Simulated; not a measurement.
# Simulated STM of Pd(100)-p(2x2)-P, hollow site, part 3 of 3

What would an STM show on Pd(100)-p(2x2)-P, hollow site at several biases?

Plane-wave DFT, r2SCAN, built-in PAW (the session's first sound run).

So far, work function, upper face (eV): step 2 (relaxing the slab) 5.24; step 3 (band densities for the images) 5.23.

**4. Another functional: hamiltonian.xc = "pbe"**

This step: plane-wave DFT, PBE, built-in PAW; Tersoff-Hamann images, but for the change named below.

The geometry is kept and the functional is PBE; other changes against the main runs: but for the change named below files and cutoff 500 → 420.

File input.yaml:

```yaml
crystal:
  lattice:
    - [5.5012907576, 0.0, 0.0]
    - [0.0, 5.5012907576, 0.0]
    - [0.0, 0.0, 24.4194996056]
  atoms:
    - { symbol: Pd, position: [0.25, 0.25, 0.3480824807] }
    - { symbol: Pd, position: [0.25, 0.75, 0.3480824807] }
    - { symbol: Pd, position: [0.75, 0.25, 0.3480824807] }
    - { symbol: Pd, position: [0.75, 0.75, 0.3480824807] }
    - { symbol: Pd, position: [0.0, 0.0, 0.4277319425] }
    - { symbol: Pd, position: [0.0, 0.5, 0.4277319425] }
    - { symbol: Pd, position: [0.5, 0.0, 0.4277319425] }
    - { symbol: Pd, position: [0.5, 0.5, 0.4277319425] }
    - { symbol: Pd, position: [0.25, 0.25, 0.5079501777] }
    - { symbol: Pd, position: [0.25, 0.75, 0.5086573758] }
    - { symbol: Pd, position: [0.75, 0.25, 0.5086573758] }
    - { symbol: Pd, position: [0.75, 0.75, 0.5084967995] }
    - { symbol: Pd, position: [-0.0052417236, -0.0052417236, 0.5915162099] }
    - { symbol: Pd, position: [-0.0052417236, 0.5052417236, 0.5915162099] }
    - { symbol: Pd, position: [0.5052417236, -0.0052417236, 0.5915162099] }
    - { symbol: Pd, position: [0.5052417236, 0.5052417236, 0.5915162099] }
    - { symbol: P, position: [0.25, 0.25, 0.6333290681] }
kpoints:
  mp_grid: { grid: [12, 12, 1] }
hamiltonian:
  xc: pbe
scf:
  occupations: { method: fermi_dirac, width: 0.05 }
  convergence: { dr2_threshold: 1.0e-09 }
  n_extra_bands: 33
efield:
  axis: 3
  dipole_correction: true
  ramp_position: 0.97
  ramp_width: 0.06
output:
  band_densities: [{ e_range: [-0.4, 0] }, { e_range: [0, 0.4] }]
  write_potential: true
  write_density: true
  volumetric_format: npy
```

The run is started by

```sh
dft run input.yaml --threads 4 --pin off --max-ram 12288MiB --backend cpu --events-out ev --progress --plain --runs-dir out
```

Numbers of over 12 decimals in the logs are rounded to 6 here.

Output:

```text
[...]
Crystal: 17 atoms, lattice volume = 739.037 Å³
Basis set: ecut = 420 eV, 14405 PW (Γ)
Bands: 180, of which v1, the nominal top of the filled ones, is band 147 counted from 1 (146 counted from 0)
Symmetry: 8 space group operations
[...]
k-points: 28 of 144
[...]
SCF iter   1: F=—  HF=-112318.325192 eV  |F-HF|=—  |Δ(HF+E_count)|=         —  Δρ=9.05e-3  dr2=4.87e0  ethr=1.77e-3  p=0.025 e·Å  D=6.18e-3 V/Å  ΔV_dip=-0.15 eV  dr2_dipole=1.03e0  V_vac-E_F(+/−)=4.76/4.92 eV  ⟨swp⟩=8.4  Hψ=23146  notcnv=0  defer=311
[...]
SCF iter  16: F=-112318.146217 eV  HF=-112318.146217 eV  |F-HF|=7.28e-10  |Δ(HF+E_count)|=  7.71e-10  Δρ=2.28e-7  dr2=6.93e-10  ethr=1.00e-12  p=-0.014 e·Å  D=-3.33e-3 V/Å  ΔV_dip=0.08 eV  dr2_dipole=7.45e-12  V_vac-E_F(+/−)=5.15/5.07 eV  ⟨swp⟩=16.8  Hψ=20117  notcnv=0
SCF 1 converged in 16 iterations: F = -112318.146217 eV  dr2 = 6.93e-10
[...]
SCF converged after 16 iterations
Free energy (F): -112318.146217 eV
[...]
Internal energy: -112317.896367 eV  (E = F + TS)
E sigma→0 (E₀):  -112318.021292 eV
Entropy (-TS):   -0.249850 eV (-14.697 meV/atom)
Fermi energy:    3.165672 eV
Dipole field:    D = -0.003334 V/Å  (p = -0.013617 e·Å, saw-weighted, corrected)
Work function:   Φ+ = 5.1507 eV   Φ− = 5.0693 eV
[...]
--- Band table (eV; the first three rows and the last of 28) ---
  k-point 0: bands = [... 143 lower, 3.1865, 3.3575, 3.5240, 3.5273, 3.5591, 3.8163, 4.2510, 4.2510, ... 29 higher]
  k-point 1: bands = [... 143 lower, 3.2038, 3.2922, 3.4620, 3.4639, 3.5031, 3.7462, 4.0794, 4.3250, ... 29 higher]
  k-point 2: bands = [... 143 lower, 3.1426, 3.2007, 3.2321, 3.2787, 3.3263, 3.5775, 3.8132, 3.9899, ... 29 higher]
  k-point 27: bands = [... 143 lower, 2.4955, 2.8417, 3.0307, 3.0307, 3.0964, 3.1375, 3.3662, 3.3662, ... 29 higher]
--- Band densities, each state counted as filled ---
  window                                       electrons  max residual (eV)  cut levels
  e_range: [-0.4, 0]                           13.777778             3.9e-6           0
  e_range: [0, 0.4]                             6.611111             9.6e-6           0
```

Elapsed: 3.8 min, on 4 threads of Arm Neoverse V1, shared host; peak memory 5.1 GiB.

Numbers from this step:

```
energy at zero smearing        : -112318.0213 eV
work function, upper face      : 5.151 eV
work function, lower face      : 5.069 eV
dipole along the normal        : -0.01362 e·Å
decay constant at -0.4 V       : 1.292 Å⁻¹
decay constant at +0.4 V       : 1.250 Å⁻¹
step between the vacuum levels : 0.08142 eV
```

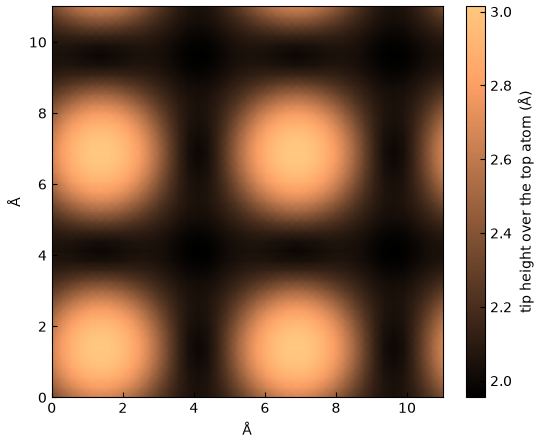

Tip height over the top atom over a1 and a2. Constant current at the density 5.535e-05 e/Å^3, sample bias -0.4 V. The cell is repeated, with its origin at the lower left corner.

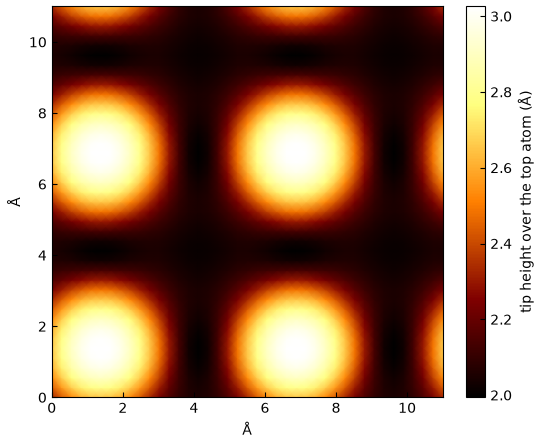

Tip height over the top atom over a1 and a2. Constant current at the density 1.300e-04 e/Å^3, sample bias +0.4 V. The cell is repeated, with its origin at the lower left corner.

The work function comes to 5.15 eV, -0.08 eV from the first level.

**5. Another functional: hamiltonian.xc = "lda"**

This step: plane-wave DFT, LDA, built-in PAW; Tersoff-Hamann images, but for the change named below.

The geometry is kept and the functional is LDA; other changes against the main runs: but for the change named below files and cutoff 500 → 420.

input.yaml: that of step 4 with these lines changed.

```diff
@@ -26,3 +26,3 @@
 hamiltonian:
-  xc: pbe
+  xc: lda
 scf:
```

Output:

```text
[...]
Crystal: 17 atoms, lattice volume = 739.037 Å³
Basis set: ecut = 420 eV, 14405 PW (Γ)
Bands: 180, of which v1, the nominal top of the filled ones, is band 147 counted from 1 (146 counted from 0)
Symmetry: 8 space group operations
[...]
k-points: 28 of 144
[...]
SCF iter   1: F=—  HF=-110234.349669 eV  |F-HF|=—  |Δ(HF+E_count)|=         —  Δρ=1.40e-2  dr2=7.30e0  ethr=1.77e-3  p=0.025 e·Å  D=6.18e-3 V/Å  ΔV_dip=-0.15 eV  dr2_dipole=1.36e0  V_vac-E_F(+/−)=4.97/5.12 eV  ⟨swp⟩=8.0  Hψ=23338  notcnv=0  defer=337
[...]
SCF iter  16: F=-110233.994952 eV  HF=-110233.994952 eV  |F-HF|=1.11e-9  |Δ(HF+E_count)|=  1.75e-10  Δρ=2.24e-7  dr2=6.23e-10  ethr=1.00e-12  p=0.004 e·Å  D=1.08e-3 V/Å  ΔV_dip=-0.03 eV  dr2_dipole=1.04e-13  V_vac-E_F(+/−)=5.46/5.49 eV  ⟨swp⟩=16.2  Hψ=22824  notcnv=0
SCF 1 converged in 16 iterations: F = -110233.994952 eV  dr2 = 6.23e-10
[...]
SCF converged after 16 iterations
Free energy (F): -110233.994952 eV
[...]
Internal energy: -110233.738842 eV  (E = F + TS)
E sigma→0 (E₀):  -110233.866897 eV
Entropy (-TS):   -0.256111 eV (-15.065 meV/atom)
Fermi energy:    2.804342 eV
Dipole field:    D = 0.001083 V/Å  (p = 0.004423 e·Å, saw-weighted, corrected)
Work function:   Φ+ = 5.4630 eV   Φ− = 5.4895 eV
[...]
--- Band table (eV; the first three rows and the last of 28) ---
  k-point 0: bands = [... 143 lower, 2.8291, 3.0078, 3.1611, 3.1674, 3.1921, 3.4518, 3.8772, 3.8772, ... 29 higher]
  k-point 1: bands = [... 143 lower, 2.8479, 2.9407, 3.1002, 3.1005, 3.1317, 3.3801, 3.7058, 3.9574, ... 29 higher]
  k-point 2: bands = [... 143 lower, 2.7771, 2.8263, 2.8772, 2.9135, 2.9628, 3.2092, 3.4318, 3.6098, ... 29 higher]
  k-point 27: bands = [... 143 lower, 2.1290, 2.4813, 2.6682, 2.6682, 2.7374, 2.7783, 2.9900, 2.9900, ... 29 higher]
--- Band densities, each state counted as filled ---
  window                                       electrons  max residual (eV)  cut levels
  e_range: [-0.4, 0]                           14.013889             1.9e-6           0
  e_range: [0, 0.4]                             6.777778             5.6e-6           0
```

Run time: 3.8 min. Hardware: 4 threads; peak memory 5 GiB; 15 min of CPU time.

Numbers from this step:

```yaml
energy_at_zero_smearing: -110233.8669 eV
work_function_upper_face: 5.463 eV
work_function_lower_face: 5.489 eV
dipole_along_the_normal: 0.004423 e·Å
decay_constant_at_minus_0p4_v: 1.333 Å⁻¹
decay_constant_at_plus_0p4_v: 1.296 Å⁻¹
step_between_the_vacuum_levels: -0.02645 eV
```

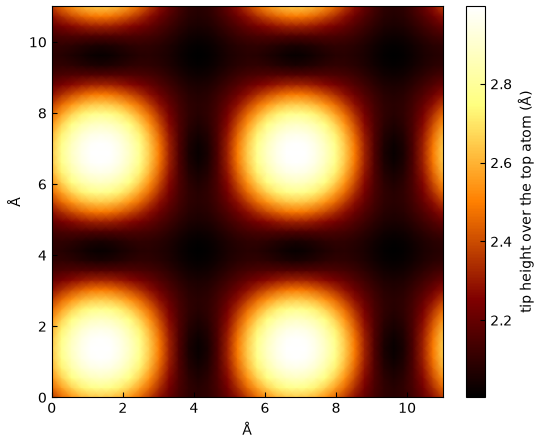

Tip height over the top atom over a1 and a2. Constant current at the density 5.286e-05 e/Å^3, sample bias -0.4 V. The cell is repeated, with its origin at the lower left corner.

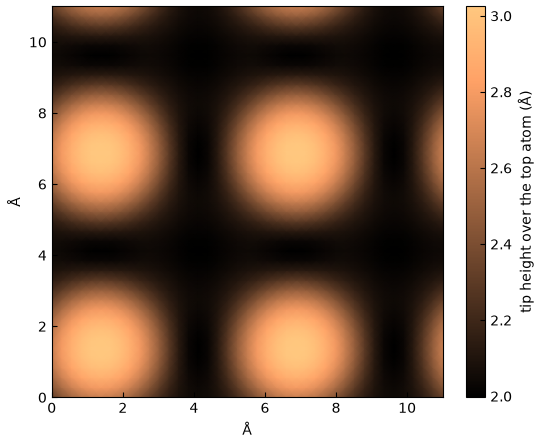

Tip height over the top atom over a1 and a2. Constant current at the density 1.218e-04 e/Å^3, sample bias +0.4 V. The cell is repeated, with its origin at the lower left corner.

The work function comes to 5.46 eV, +0.23 eV from the first level.

**6. A changed input**

This step: plane-wave DFT, r2SCAN, built-in PAW; Tersoff-Hamann images.

A run with a changed input: it repeats the earlier run that gave the images with kpoints.mp_grid.grid from [12, 12, 1] to [3, 3, 1]; its output block differs too.

input.yaml: that of step 5 with these lines changed.

```diff
@@ -24,5 +24,5 @@
 kpoints:
-  mp_grid: { grid: [12, 12, 1] }
+  mp_grid: { grid: [3, 3, 1] }
 hamiltonian:
-  xc: lda
+  xc: r2scan
 scf:
```

Output:

```text
[...]
Crystal: 17 atoms, lattice volume = 739.037 Å³
Basis set: ecut = 500 eV, 18693 PW (Γ), exchange–correlation on 180×180×720 points (64 copies of the dense FFT grid, shifted against one another)
Bands: 180, of which v1, the nominal top of the filled ones, is band 147 counted from 1 (146 counted from 0)
Symmetry: 8 space group operations
[...]
k-points: 3 of 9
[...]
SCF iter   1: F=—  HF=-112527.168114 eV  |F-HF|=—  |Δ(HF+E_count)|=         —  Δρ=1.26e-2  dr2=2.40e0  dr2_τ=1.85e-1  ethr=1.77e-3  p=0.025 e·Å  D=6.18e-3 V/Å  ΔV_dip=-0.15 eV  dr2_dipole=5.69e-1  V_vac-E_F(+/−)=5.15/5.30 eV  ⟨swp⟩=8.7  Hψ=2551  notcnv=0  defer=35
[...]
SCF iter  21: F=-112527.300818 eV  HF=-112527.300818 eV  |F-HF|=1.46e-10  |Δ(HF+E_count)|=  5.97e-10  Δρ=1.19e-7  dr2=6.18e-10  dr2_τ=7.98e-12  ethr=1.00e-12  p=-0.040 e·Å  D=-9.77e-3 V/Å  ΔV_dip=0.24 eV  dr2_dipole=7.60e-13  V_vac-E_F(+/−)=5.28/5.04 eV  ⟨swp⟩=4.7  Hψ=1352  notcnv=0
SCF 1 converged in 21 iterations: F = -112527.300818 eV  dr2 = 6.18e-10
[...]
SCF converged after 21 iterations
[...]
Free energy (F): -112527.300818 eV
[...]
Internal energy: -112527.064316 eV  (E = F + TS)
E sigma→0 (E₀):  -112527.182567 eV
Entropy (-TS):   -0.236502 eV (-13.912 meV/atom)
Fermi energy:    3.039279 eV
Dipole field:    D = -0.009768 V/Å  (p = -0.039895 e·Å, saw-weighted, corrected)
Work function:   Φ+ = 5.2813 eV   Φ− = 5.0427 eV
[...]
--- Band table (eV) ---
  k-point 0: bands = [... 143 lower, 3.0823, 3.2144, 3.4810, 3.4851, 3.5402, 3.7512, 4.2558, 4.2558, ... 29 higher]
  k-point 1: bands = [... 143 lower, 2.8727, 2.9815, 2.9826, 3.0244, 3.1434, 3.2241, 3.3523, 3.8461, ... 29 higher]
  k-point 2: bands = [... 143 lower, 2.7267, 2.8262, 2.8861, 2.9555, 2.9976, 3.0532, 3.2570, 3.3755, ... 29 higher]
--- Band densities, each state counted as filled ---
  window                                       electrons  max residual (eV)  cut levels
  e_range: [-0.4, 0]                           14.888889             2.0e-6           0
  e_range: [0, 0.4]                             6.000000             1.0e-5           0
```

Run time: 72 s. Hardware: 4 threads; peak memory 3.3 GiB.

```tsv
quantity	this run	earlier run	difference
work function, upper face (eV)	5.281	5.232	0.049
work function, lower face (eV)	5.043	5.053	-0.011
dipole along the normal (e·Å)	-0.03990	-0.02985	-0.010
decay constant at -0.4 V (Å⁻¹)	1.413	1.336	0.077
corrugation at -0.4 V, setpoint from 2.5 Å (Å)	1.143	1.050	0.093
decay constant at +0.4 V (Å⁻¹)	1.345	1.294	0.052
corrugation at +0.4 V, setpoint from 2.5 Å (Å)	0.9821	0.9548	0.027
```

What moves beyond 0.01 in its unit (for the dipole 0.5 % and 5e-5 e·Å, for corrugations under 0.1 Å a tenth of their size): dipole along the normal (-0.01 e·Å), corrugation at -0.4 V, setpoint from 2.5 Å (+0.0932 Å), decay constant at -0.4 V (+0.0774 Å⁻¹), decay constant at +0.4 V (+0.0518 Å⁻¹) and work function, upper face (+0.0495 eV), among others.

The change shows in the results, which are not taken further.

**7. The same run with other settings: kpoints.mp_grid.shift = [0.5, 0.5, 0.0]**

Another changed input: it repeats the earlier run that gave the images with kpoints.mp_grid.shift to [0.5, 0.5, 0.0]; its output block differs too.

input.yaml: that of step 6 with these lines changed.

```diff
@@ -24,3 +24,3 @@
 kpoints:
-  mp_grid: { grid: [3, 3, 1] }
+  mp_grid: { grid: [12, 12, 1], shift: [0.5, 0.5, 0.0] }
 hamiltonian:
```

Output:

```text
[...]
Crystal: 17 atoms, lattice volume = 739.037 Å³
Basis set: ecut = 500 eV, 18693 PW (Γ), exchange–correlation on 180×180×720 points (64 copies of the dense FFT grid, shifted against one another)
Bands: 180, of which v1, the nominal top of the filled ones, is band 147 counted from 1 (146 counted from 0)
Symmetry: 8 space group operations
[...]
k-points: 21 of 144
[...]
SCF iter   1: F=—  HF=-112527.240716 eV  |F-HF|=—  |Δ(HF+E_count)|=         —  Δρ=1.30e-2  dr2=2.23e0  dr2_τ=1.87e-1  ethr=1.77e-3  p=0.025 e·Å  D=6.18e-3 V/Å  ΔV_dip=-0.15 eV  dr2_dipole=3.40e-1  V_vac-E_F(+/−)=5.12/5.27 eV  ⟨swp⟩=8.4  Hψ=17513  notcnv=0  defer=242
[...]
SCF iter  21: F=-112527.320038 eV  HF=-112527.320038 eV  |F-HF|=2.91e-10  |Δ(HF+E_count)|=  4.37e-11  Δρ=1.04e-7  dr2=2.83e-10  dr2_τ=5.78e-12  ethr=1.00e-12  p=-0.031 e·Å  D=-7.52e-3 V/Å  ΔV_dip=0.18 eV  dr2_dipole=7.99e-13  V_vac-E_F(+/−)=5.24/5.06 eV  ⟨swp⟩=6.8  Hψ=7748  notcnv=0
SCF 1 converged in 21 iterations: F = -112527.320038 eV  dr2 = 2.83e-10
[...]
SCF converged after 21 iterations
[...]
Free energy (F): -112527.320038 eV
[...]
Internal energy: -112527.087021 eV  (E = F + TS)
E sigma→0 (E₀):  -112527.203530 eV
Entropy (-TS):   -0.233017 eV (-13.707 meV/atom)
Fermi energy:    3.065852 eV
Dipole field:    D = -0.007516 V/Å  (p = -0.030697 e·Å, saw-weighted, corrected)
Work function:   Φ+ = 5.2396 eV   Φ− = 5.0561 eV
[...]
--- Band table (eV; the first three rows and the last of 21) ---
  k-point 0: bands = [... 143 lower, 3.0827, 3.2019, 3.4104, 3.4299, 3.5172, 3.7201, 4.1986, 4.2102, ... 29 higher]
  k-point 1: bands = [... 143 lower, 3.0945, 3.1243, 3.2781, 3.3276, 3.3764, 3.5963, 3.9367, 4.2532, ... 29 higher]
  k-point 2: bands = [... 143 lower, 3.0009, 3.0680, 3.1280, 3.1645, 3.2736, 3.4145, 3.5670, 3.8390, ... 29 higher]
  k-point 20: bands = [... 143 lower, 2.4039, 2.7154, 2.9295, 2.9474, 2.9903, 3.0368, 3.2714, 3.3113, ... 29 higher]
--- Band densities, each state counted as filled ---
  window                                       electrons  max residual (eV)  cut levels
  e_range: [-0.4, 0]                           12.833333             3.2e-6           0
  e_range: [0, 0.4]                             6.333333             1.2e-5           0
```

Wall time 7.8 min (4 threads); peak memory 6.4 GiB.

Numbers from this step:

```yaml
energy_at_zero_smearing: -112527.2035 eV
work_function_upper_face: 5.240 eV
work_function_lower_face: 5.056 eV
dipole_along_the_normal: -0.03070 e·Å
decay_constant_at_minus_0p4_v: 1.331 Å⁻¹
decay_constant_at_plus_0p4_v: 1.279 Å⁻¹
step_between_the_vacuum_levels: 0.1835 eV
```

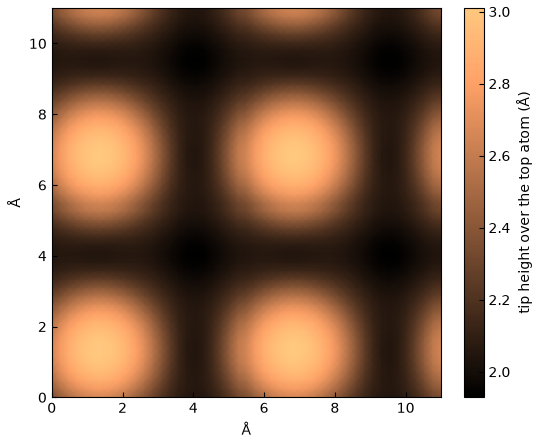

Tip height over the top atom over a1 and a2. Constant current at the density 5.094e-05 e/Å^3, sample bias -0.4 V. The cell is repeated, with its origin at the lower left corner.

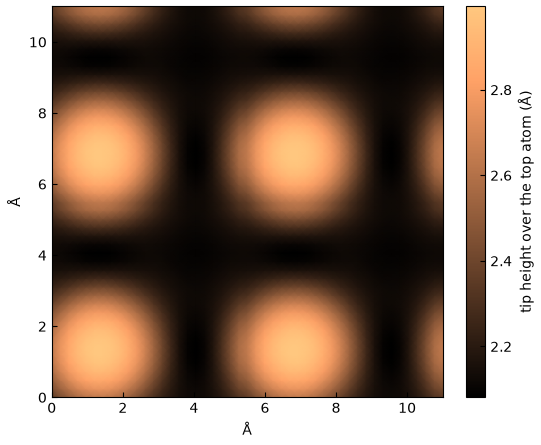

Tip height over the top atom over a1 and a2. Constant current at the density 1.096e-04 e/Å^3, sample bias +0.4 V. The cell is repeated, with its origin at the lower left corner.

```tsv
quantity	this run	earlier run	difference
work function, upper face (eV)	5.240	5.232	0.0078
work function, lower face (eV)	5.056	5.053	0.0028
dipole along the normal (e·Å)	-0.03070	-0.02985	-8.5e-4
decay constant at -0.4 V (Å⁻¹)	1.331	1.336	-0.0051
corrugation at -0.4 V, setpoint from 2.5 Å (Å)	1.089	1.050	0.039
decay constant at +0.4 V (Å⁻¹)	1.279	1.294	-0.015
corrugation at +0.4 V, setpoint from 2.5 Å (Å)	0.9218	0.9548	-0.033
```

What moves beyond 0.01 in its unit (for the dipole 0.5 % and 5e-5 e·Å, for corrugations under 0.1 Å a tenth of their size): dipole along the normal (-0.000848 e·Å), corrugation at -0.4 V, setpoint from 2.5 Å (+0.0392 Å), corrugation at +0.4 V, setpoint from 2.5 Å (-0.033 Å) and decay constant at +0.4 V (-0.0149 Å⁻¹).

**8. Summary of results**

```
work function                                                          : 5.23 eV
filled states, sample bias -0.05 V, setpoint the mean density at 2.5 Å : corrugation 0.45 Å, highest over P
filled states, sample bias -0.05 V, setpoint the mean density at 4 Å   : corrugation 0.14 Å, highest over P
filled states, sample bias -0.4 V, setpoint the mean density at 2.5 Å  : corrugation 1.0 Å, highest over P
filled states, sample bias -0.4 V, setpoint the mean density at 4 Å    : corrugation 0.71 Å, highest over P
filled states, sample bias -1.2 V, setpoint the mean density at 2.5 Å  : corrugation 0.91 Å, highest over P
filled states, sample bias -1.2 V, setpoint the mean density at 4 Å    : corrugation 0.63 Å, highest over P
empty states, sample bias +0.05 V, setpoint the mean density at 2.5 Å  : corrugation 1.1 Å, highest over P
empty states, sample bias +0.05 V, setpoint the mean density at 4 Å    : corrugation 0.75 Å, highest over P
empty states, sample bias +0.4 V, setpoint the mean density at 2.5 Å   : corrugation 0.95 Å, highest over P
empty states, sample bias +0.4 V, setpoint the mean density at 4 Å     : corrugation 0.63 Å, highest over P
empty states, sample bias +1.2 V, setpoint the mean density at 2.5 Å   : corrugation 1.0 Å, highest over P
empty states, sample bias +1.2 V, setpoint the mean density at 4 Å     : corrugation 0.70 Å, highest over P
```

The bright spots lie over P in the filled states and over P in the empty states, with corrugations from 0.14 to 1.1 Å. Between 3 and 5 Å the density falls as exp(−2κz) with κ from 1.25 to 1.35 Å⁻¹, so the current drops by a factor of 12 to 15 per ångström. Windows of 0.1 eV or less hold few states of the mesh, so their images are sensitive to sampling. The Tersoff-Hamann model takes an s-wave tip and leaves out forces between tip and sample. Images nearer than 3 Å are at the edge of what it can describe. The in-plane cell was held at the value typed in, not relaxed. Spin-orbit coupling is left out, which matters for the bands of elements this heavy.

[Logs are printed without paths, hosts, clocks, repeated set-up lines and the standing remarks that a program may print on its own settings, such as how far it seeks lower states.]

[Hosts, paths, dates, database ids (printed as entryN), source tags and the programs' standing remarks are cut or masked in the printed files.]
